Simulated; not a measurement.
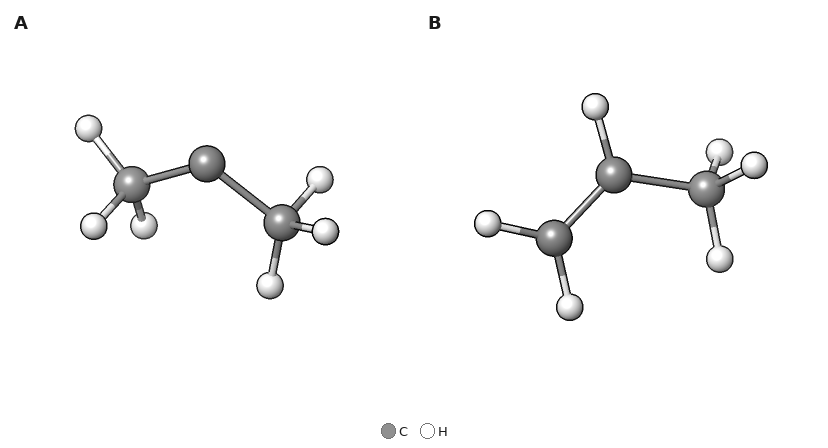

2 stationary structures of one formula. Geometries: PBE0-D4/def2-TZVP. Electronic energies: ωB97M-V/def2-TZVPP, without zero-point energy. No frequency run is at hand to confirm each as a minimum. Each is one conformer, not always the lowest.

Question: Rank them by energy, lowest first.

Answer: B is lowest; A lies 66.6 kcal/mol above it.

Timing: two timed runs behind this (wB97M-V/def2-TZVPP; inputs of 9 atoms) took 6.5 s of wall time each, on 2 threads of Arm Neoverse V2. The hosts were shared, and the program was a development build.
